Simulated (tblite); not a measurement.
## Geometry relaxation of C2H6CuS2 (charge −1) (part 1 of 4)

- system: C2H6CuS2, charge −1, multiplicity 3
- method: GFN1-xTB, U-SCC (tblite 0.8.0)

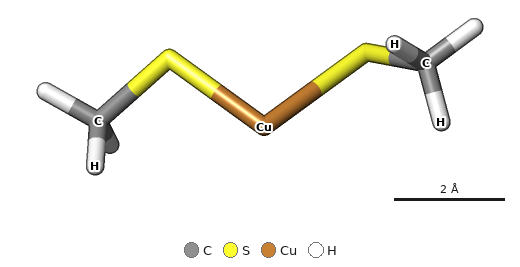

The starting structure (stick view, seen at a tilt). Sticks mark near contacts. Bond lengths as drawn: Cu–S 2.20 to 2.61 Å, C–H 1.10 to 1.12 Å and C–S 1.81 to 1.82 Å.

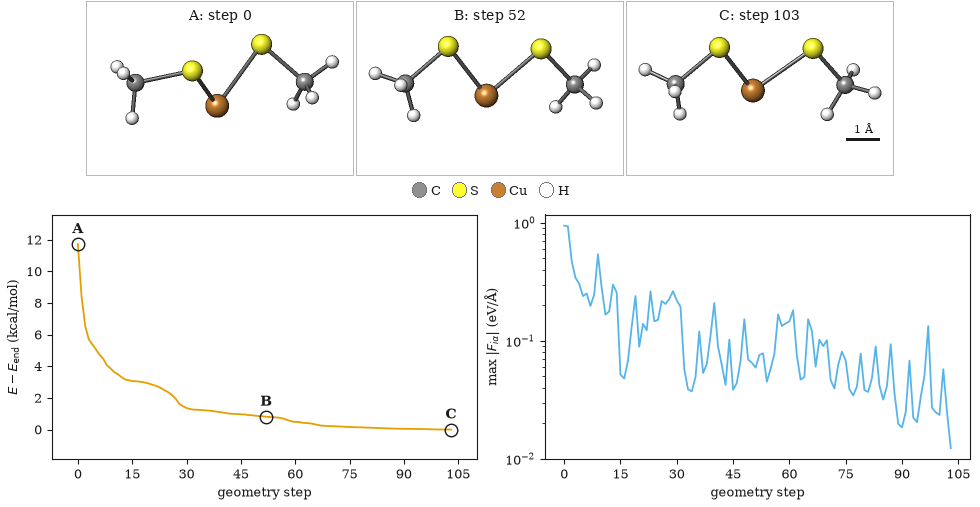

Frames of the relaxation (ball-and-stick view, seen at a tilt) above the curves, on which the letters mark them (steps are counted from 0).

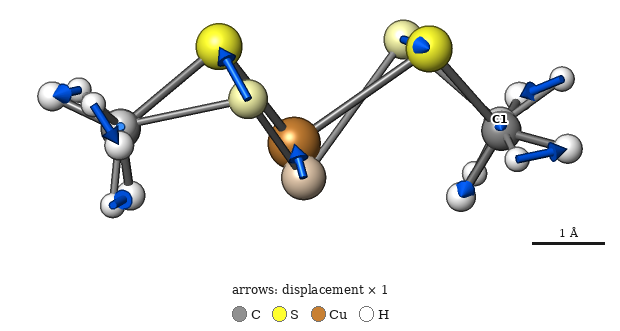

Start (faint) and end (solid) with the displacements as blue arrows, at true length (ball-and-stick view, seen at a tilt). The two geometries are laid on each other by the best rigid fit. The energy falls by 11.7 kcal/mol in 103 geometry steps. The largest force component goes from 0.95 to 0.012 eV/Å. The atom that moves furthest after the best rigid fit is S4 (0.92 Å). Largest moves by element: S 0.92 Å, H 0.81 Å, Cu 0.53 Å, C 0.15 Å. Among the contacts that change: S2–Cu3 2.607 → 2.295 Å, Cu3–S4 2.197 → 2.298 Å, C1–H7 1.118 → 1.092 Å, C5–H11 1.118 → 1.098 Å. Among the angles that change: Cu3–S4–C5 105.9° → 96.3°, C1–S2–Cu3 89.7° → 96.9°, S2–Cu3–S4 98.7° → 93.9°. (Atoms are counted from 1 in the order of the input.)

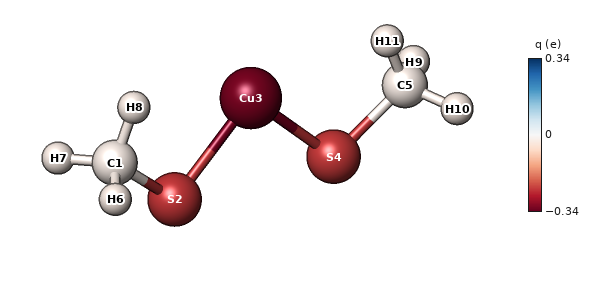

Mulliken charges, as the colour of each atom (ball-and-stick view, seen at a tilt; atoms are numbered from 1 in the order of the input). By element: C −0.02, S −0.24, Cu −0.32 and H −0.03 to −0.02 e.

These pictures come from the run below.

### Input (calc.py)
```python
import json
import numpy as np
from tblite.interface import Calculator
from rdkit import Chem
from rdkit.Chem import AllChem
from scipy.optimize import minimize

mol = Chem.AddHs(Chem.MolFromSmiles('C[S][Cu-][S]C'))
AllChem.EmbedMolecule(mol, randomSeed=467)
AllChem.MMFFOptimizeMolecule(mol, maxIters=1000)
symbols = [a.GetSymbol() for a in mol.GetAtoms()]
numbers = np.array([a.GetAtomicNum() for a in mol.GetAtoms()])
positions = mol.GetConformer().GetPositions() / 0.52917721

xtb = Calculator("GFN1-xTB", numbers, positions, charge=-1, uhf=2)
xtb.set("verbosity", 0)
xtb.add("spin-polarization", 1.0)
last, frames, energies, grads = [None], [], [], []

def fun(x):
    xtb.update(x.reshape(-1, 3))
    last[0] = xtb.singlepoint(last[0])
    return float(last[0].get('energy')), last[0].get('gradient').ravel()

def show(x):
    e, g = fun(x)
    frames.append(x.reshape(-1, 3).tolist())
    energies.append(e)
    grads.append(g.reshape(-1, 3).tolist())
    print(f"{len(energies) - 1:4d} {e:16.9f} {np.abs(g).max():12.3e} {np.linalg.norm(g):12.3e}")

print("step      energy/Eh       max grad     grad norm")
show(positions.ravel())
opt = minimize(fun, positions.ravel(), jac=True, method="L-BFGS-B", callback=show, options={"gtol": 0.0003, "maxiter": 200})
print("converged:", opt.success, "-", opt.message)
fun(opt.x)
sp = last[0]
final = opt.x.reshape(-1, 3)
print("final geometry (angstrom)")
for s, p in zip(symbols, final * 0.529177210903):
    print(f"{s:<2} {p[0]:12.6f} {p[1]:12.6f} {p[2]:12.6f}")
print(f"total energy: {sp.get('energy') * 27.211386:.8f} eV")
eps = np.atleast_2d(sp.get("orbital-energies")) * 27.211386
occ = np.atleast_2d(sp.get("orbital-occupations"))
filled = occ.sum(axis=0) if eps.shape[0] == 1 else occ[0]
homo = np.nonzero(filled > 0.5)[0].max()
print(f"HOMO {eps[0, homo]:.4f} eV")
if homo + 1 < eps.shape[1]:
    print(f"LUMO {eps[0, homo + 1]:.4f} eV, gap {eps[0, homo + 1] - eps[0, homo]:.4f} eV")
mu = sp.get("dipole") * 2.541746
print(f"|mu|: {np.linalg.norm(mu):.4f} D, components " + " ".join(f"{c:.4f}" for c in mu))
q = sp.get("charges")
print("Charges:", " ".join(f"{s}{i + 1}={c:+.4f}" for i, (s, c) in enumerate(zip(symbols, q))))
out = {k: np.asarray(sp.get(k)).tolist() for k in ("energy", "gradient", "charges", "dipole", "orbital-energies", "orbital-occupations")}
out.update(symbols=symbols, positions=(positions * 0.529177210903).tolist(), final=final.tolist(), frames=frames, step_energies=energies, grads=grads, success=bool(opt.success))
json.dump(out, open("results.json", "w"))
```

Launched with:
```bash
python calc.py
```

### The program's output
```
[17:31:41] UFFTYPER: Unrecognized hybridization for atom: 2
[17:31:41] UFFTYPER: Unrecognized atom type: Cu+1 (2)
step      energy/Eh       max grad     grad norm
   0    -19.471850497    1.845e-02    5.512e-02
   1    -19.477068270    1.815e-02    4.401e-02
   2    -19.480059145    9.262e-03    2.091e-02
   3    -19.481429251    6.698e-03    1.337e-02
   4    -19.481960210    5.927e-03    1.642e-02
   5    -19.482456038    4.664e-03    1.128e-02
   6    -19.483004109    4.907e-03    9.637e-03
   7    -19.483392318    3.847e-03    1.038e-02
   8    -19.484043957    4.803e-03    1.220e-02
   9    -19.484357541    1.055e-02    2.009e-02
  10    -19.484727262    5.466e-03    8.528e-03
  11    -19.484944845    3.243e-03    7.604e-03
  12    -19.485230475    3.464e-03    8.493e-03
  13    -19.485470092    5.835e-03    1.097e-02
  14    -19.485562528    4.998e-03    9.265e-03
  15    -19.485644233    1.008e-03    2.545e-03
  16    -19.485660213    9.337e-04    2.210e-03
  17    -19.485694464    1.321e-03    3.070e-03
  18    -19.485757399    2.587e-03    4.722e-03
  19    -19.485827878    4.669e-03    9.927e-03
  20    -19.485944159    1.737e-03    5.591e-03
  21    -19.486059149    2.714e-03    5.396e-03
  22    -19.486182482    2.395e-03    6.305e-03
  23    -19.486363384    5.128e-03    1.101e-02
  24    -19.486577217    2.859e-03    8.117e-03
  25    -19.486776306    2.933e-03    7.648e-03
  26    -19.487055290    4.236e-03    1.289e-02
  27    -19.487418449    3.998e-03    9.921e-03
  28    -19.487941059    4.411e-03    1.318e-02
  29    -19.488169582    5.131e-03    1.233e-02
  30    -19.488361861    4.304e-03    1.044e-02
  31    -19.488462267    3.777e-03    9.001e-03
  32    -19.488520539    1.119e-03    2.853e-03
  33    -19.488532461    7.559e-04    2.180e-03
  34    -19.488557391    7.270e-04    2.546e-03
  35    -19.488584277    9.652e-04    2.758e-03
  36    -19.488612157    2.341e-03    5.104e-03
  37    -19.488650244    1.040e-03    3.021e-03
  38    -19.488699413    1.241e-03    3.391e-03
  39    -19.488758011    2.171e-03    4.661e-03
  40    -19.488806900    4.078e-03    8.324e-03
  41    -19.488877637    1.737e-03    4.239e-03
  42    -19.488923212    1.214e-03    2.400e-03
  43    -19.488944958    8.241e-04    2.057e-03
  44    -19.488964743    1.998e-03    4.146e-03
  45    -19.488987466    7.503e-04    2.176e-03
  46    -19.489002477    8.562e-04    2.194e-03
  47    -19.489055581    1.325e-03    3.770e-03
  48    -19.489081021    2.971e-03    7.509e-03
  49    -19.489133192    1.353e-03    3.364e-03
  50    -19.489169056    1.271e-03    2.429e-03
  51    -19.489197227    1.155e-03    2.526e-03
  52    -19.489237359    1.477e-03    3.278e-03
  53    -19.489259856    1.526e-03    2.731e-03
  54    -19.489278410    8.775e-04    2.167e-03
  55    -19.489309751    1.128e-03    2.836e-03
  56    -19.489355261    1.510e-03    3.779e-03
  57    -19.489454153    3.260e-03    7.600e-03
  58    -19.489581633    2.601e-03    6.685e-03
  59    -19.489704703    2.736e-03    7.084e-03
  60    -19.489753502    2.842e-03    7.310e-03
  61    -19.489756960    3.540e-03    9.115e-03
  62    -19.489841224    1.458e-03    3.708e-03
  63    -19.489866448    9.139e-04    2.464e-03
  64    -19.489894101    9.630e-04    2.779e-03
  65    -19.489964679    2.968e-03    5.999e-03
  66    -19.490041001    2.367e-03    5.243e-03
  67    -19.490120272    1.177e-03    3.585e-03
  68    -19.490144772    1.990e-03    4.449e-03
  69    -19.490174027    1.757e-03    2.968e-03
  70    -19.490183381    1.972e-03    3.823e-03
  71    -19.490196459    9.075e-04    2.137e-03
  72    -19.490210811    7.688e-04    1.842e-03
  73    -19.490229698    1.221e-03    2.545e-03
  74    -19.490255892    1.578e-03    3.090e-03
  75    -19.490268802    1.328e-03    3.025e-03
  76    -19.490282719    7.569e-04    1.572e-03
  77    -19.490292733    6.718e-04    1.497e-03
  78    -19.490301749    7.960e-04    1.880e-03
  79    -19.490313624    1.521e-03    2.997e-03
  80    -19.490327794    7.449e-04    1.950e-03
  81    -19.490340835    7.197e-04    1.770e-03
  82    -19.490359031    9.410e-04    2.401e-03
  83    -19.490370580    1.746e-03    3.780e-03
  84    -19.490386738    8.132e-04    2.054e-03
  85    -19.490404110    6.199e-04    1.770e-03
  86    -19.490414704    8.079e-04    1.937e-03
  87    -19.490425579    1.827e-03    4.195e-03
  88    -19.490441490    7.040e-04    1.667e-03
  89    -19.490445546    3.862e-04    9.771e-04
  90    -19.490448971    3.598e-04    9.218e-04
  91    -19.490454138    4.857e-04    1.260e-03
  92    -19.490457852    1.325e-03    2.521e-03
  93    -19.490463869    4.363e-04    1.129e-03
  94    -19.490468316    3.980e-04    1.096e-03
  95    -19.490473192    6.516e-04    1.453e-03
  96    -19.490485230    9.985e-04    2.243e-03
  97    -19.490490982    2.594e-03    3.928e-03
  98    -19.490505335    5.280e-04    1.406e-03
  99    -19.490510789    4.829e-04    1.047e-03
 100    -19.490515277    4.590e-04    1.121e-03
 101    -19.490520185    1.121e-03    1.605e-03
 102    -19.490523418    4.853e-04    1.200e-03
 103    -19.490525409    2.403e-04    6.297e-04
converged: True - CONVERGENCE: NORM OF PROJECTED GRADIENT <= PGTOL
final geometry (angstrom)
C      3.038155     0.050214     0.071727
S      1.701710     0.912775    -0.816576
Cu     0.006045    -0.510101    -0.210511
S     -1.644291     0.833740    -1.077028
C     -3.045999    -0.080250    -0.357365
H      3.516354     0.728436     0.781194
H      3.785073    -0.306161    -0.640975
H      2.632155    -0.812076     0.616582
H     -3.669637    -0.494064    -1.152798
H     -3.651724     0.583296     0.263471
H     -2.667840    -0.905808     0.259768
total energy: -530.36421026 eV
HOMO -2.0611 eV
LUMO 0.0616 eV, gap 2.1227 eV
|mu|: 2.8497 D, components -0.0756 -1.0224 2.6589
Charges: C1=-0.0230 S2=-0.2391 Cu3=-0.3234 S4=-0.2385 C5=-0.0229 H6=-0.0271 H7=-0.0249 H8=-0.0241 H9=-0.0250 H10=-0.0273 H11=-0.0247
```

### Trajectory as extended XYZ (Å, eV, eV/Å), 71 of the 104 frames kept, from step=0 to step=103
```
11
Properties=species:S:1:pos:R:3:forces:R:3 step=0 energy=-529.85604
C     3.0902   -0.0031   -0.0824    0.2806  -0.1236  -0.5979
S     1.8296    0.1493   -1.3784   -0.8732   0.0261   0.1829
Cu   -0.0050   -0.5221    0.3479    0.9336  -0.6978  -0.0401
S    -1.5402    0.9459   -0.2122   -0.5787   0.9486  -0.7070
C    -3.0978    0.0171   -0.3367    0.0811  -0.4558   0.8874
H     2.7586    0.6105    0.7660    0.4070  -0.4227  -0.0450
H     4.0326    0.3984   -0.5308   -0.4907  -0.3459   0.6249
H     3.1789   -1.0851    0.1566    0.2043   0.8143   0.2655
H    -3.1415   -0.6285   -1.2228    0.0208   0.2450   0.1658
H    -3.9312    0.7355   -0.3498    0.2794  -0.2389  -0.0595
H    -3.1742   -0.6179    0.5801   -0.2642   0.2507  -0.6771
11
Properties=species:S:1:pos:R:3:forces:R:3 step=1 energy=-529.99803
C     3.0993   -0.0071   -0.1019   -0.8796   0.2369   0.1138
S     1.8012    0.1502   -1.3724   -0.5875  -0.0264   0.2929
Cu    0.0255   -0.5449    0.3466    0.5323  -0.2986  -0.1764
S    -1.5590    0.9768   -0.2352   -0.1863   0.4197  -0.3968
C    -3.0951    0.0022   -0.3078    0.0852   0.6000  -0.9332
H     2.7718    0.5967    0.7645    0.3845  -0.4064  -0.2224
H     4.0166    0.3871   -0.5104    0.4133   0.0737  -0.0092
H     3.1856   -1.0585    0.1652    0.2313   0.0604   0.2339
H    -3.1408   -0.6205   -1.2174    0.0628   0.2100   0.3277
H    -3.9221    0.7277   -0.3518    0.1800  -0.2563   0.0645
H    -3.1829   -0.6098    0.5581   -0.2361  -0.6130   0.7052
11
Properties=species:S:1:pos:R:3:forces:R:3 step=3 energy=-530.11670
C     3.0668   -0.0005   -0.1218    0.1758  -0.1121   0.1613
S     1.7390    0.1490   -1.3471   -0.3444  -0.0028   0.1744
Cu    0.0792   -0.5770    0.3307    0.0447   0.0559  -0.2133
S    -1.5770    1.0239   -0.2777    0.2531  -0.0395  -0.1064
C    -3.0816    0.0123   -0.3100   -0.1168   0.0658  -0.0843
H     2.7997    0.5718    0.7636    0.0162   0.0731   0.1320
H     4.0225    0.3823   -0.4966   -0.1640   0.0201  -0.1566
H     3.2043   -1.0398    0.1866    0.0239  -0.0108  -0.0215
H    -3.1357   -0.6092   -1.2065    0.0931   0.0000   0.0087
H    -3.9166    0.7154   -0.3504   -0.0596  -0.0400   0.0548
H    -3.2005   -0.6281    0.5666    0.0780  -0.0097   0.0509
11
Properties=species:S:1:pos:R:3:forces:R:3 step=4 energy=-530.13114
C     3.0692   -0.0053   -0.1187   -0.2582   0.1831   0.1115
S     1.7038    0.1485   -1.3310    0.0609  -0.0060   0.3048
Cu    0.0954   -0.5821    0.3148   -0.0901   0.0639  -0.1312
S    -1.5673    1.0338   -0.2945    0.0530  -0.2154  -0.0632
C    -3.0844    0.0175   -0.3132    0.2209  -0.1296   0.2524
H     2.8074    0.5699    0.7713    0.0467   0.0123   0.0226
H     4.0144    0.3820   -0.5016   -0.0765   0.0601  -0.2441
H     3.2103   -1.0356    0.1909    0.0309  -0.2428  -0.0048
H    -3.1292   -0.6066   -1.2038    0.0509  -0.0443  -0.0865
H    -3.9190    0.7105   -0.3471   -0.1897   0.1166   0.0241
H    -3.2006   -0.6324    0.5703    0.1512   0.2023  -0.1854
11
Properties=species:S:1:pos:R:3:forces:R:3 step=6 energy=-530.15955
C     3.0585   -0.0053   -0.1034    0.0411  -0.0315   0.0342
S     1.6757    0.1494   -1.2853    0.0787   0.1023   0.0146
Cu    0.0958   -0.5781    0.2854   -0.1831  -0.1009   0.0843
S    -1.5470    1.0166   -0.3154   -0.0382  -0.0225  -0.0880
C    -3.0766    0.0223   -0.3111   -0.0141   0.0023  -0.0962
H     2.8174    0.5753    0.7886    0.1138  -0.0571   0.0301
H     3.9899    0.3875   -0.5338   -0.2524  -0.0319  -0.0494
H     3.2167   -1.0488    0.1904   -0.0121   0.1124  -0.0171
H    -3.1167   -0.6067   -1.2050   -0.0297   0.0465   0.0564
H    -3.9315    0.7100   -0.3396    0.1766  -0.0596   0.0042
H    -3.1821   -0.6223    0.5668    0.1193   0.0402   0.0268
11
Properties=species:S:1:pos:R:3:forces:R:3 step=7 energy=-530.17011
C     3.0543   -0.0041   -0.0941    0.0153  -0.1978  -0.1216
S     1.6683    0.1559   -1.2674    0.0113   0.1123  -0.0325
Cu    0.0844   -0.5824    0.2788   -0.1738  -0.1429   0.1198
S    -1.5398    1.0092   -0.3290   -0.0354   0.0617  -0.1038
C    -3.0723    0.0223   -0.3137   -0.0148   0.0780  -0.0498
H     2.8285    0.5734    0.7965    0.0796   0.0346   0.1764
H     3.9678    0.3886   -0.5502   -0.0877   0.0107  -0.0298
H     3.2190   -1.0503    0.1902   -0.0205   0.1469  -0.0046
H    -3.1139   -0.6051   -1.2040   -0.0587  -0.0305  -0.0218
H    -3.9285    0.7087   -0.3366    0.1895  -0.0473  -0.0047
H    -3.1679   -0.6160    0.5669    0.0951  -0.0256   0.0724
11
Properties=species:S:1:pos:R:3:forces:R:3 step=9 energy=-530.19638
C     3.0320   -0.0019   -0.0767   -0.2388  -0.3040   0.4238
S     1.6158    0.2014   -1.1918   -0.2024   0.0302   0.0037
Cu    0.0126   -0.6328    0.2697   -0.1104  -0.0960   0.0978
S    -1.5130    1.0019   -0.4139    0.0655   0.1189  -0.0658
C    -3.0417    0.0237   -0.3272   -0.0351   0.0351   0.2451
H     2.8950    0.5633    0.8542    0.0519  -0.0638  -0.2226
H     3.8721    0.3944   -0.6203    0.5426   0.1608  -0.0761
H     3.2290   -1.0525    0.1951   -0.1085   0.2596  -0.1468
H    -3.1140   -0.6078   -1.2048   -0.0969  -0.2039  -0.1285
H    -3.8957    0.7062   -0.3246    0.0656   0.0471   0.0031
H    -3.0921   -0.5960    0.5777    0.0665   0.0160  -0.1337
11
Properties=species:S:1:pos:R:3:forces:R:3 step=10 energy=-530.20644
C     3.0294   -0.0050   -0.0723   -0.0505   0.0029  -0.0097
S     1.6099    0.2046   -1.1917   -0.1197  -0.0048   0.1049
Cu    0.0075   -0.6390    0.2739   -0.1056  -0.0525   0.0652
S    -1.5127    1.0070   -0.4190    0.0457   0.0376  -0.0368
C    -3.0408    0.0234   -0.3250    0.0341  -0.0051   0.0264
H     2.8993    0.5606    0.8525    0.0020   0.0192  -0.0750
H     3.8770    0.3960   -0.6208    0.2811   0.0369   0.0682
H     3.2274   -1.0475    0.1937   -0.0834   0.0139  -0.0892
H    -3.1170   -0.6110   -1.2061   -0.0731  -0.1136  -0.0084
H    -3.8912    0.7070   -0.3245    0.0018   0.0736   0.0210
H    -3.0887   -0.5962    0.5768    0.0676  -0.0081  -0.0667
```

Run time: the tblite run behind this (11 atoms in its input) took 1.6 s (wall time) on one thread of Arm Neoverse V2. The host was shared with other jobs.
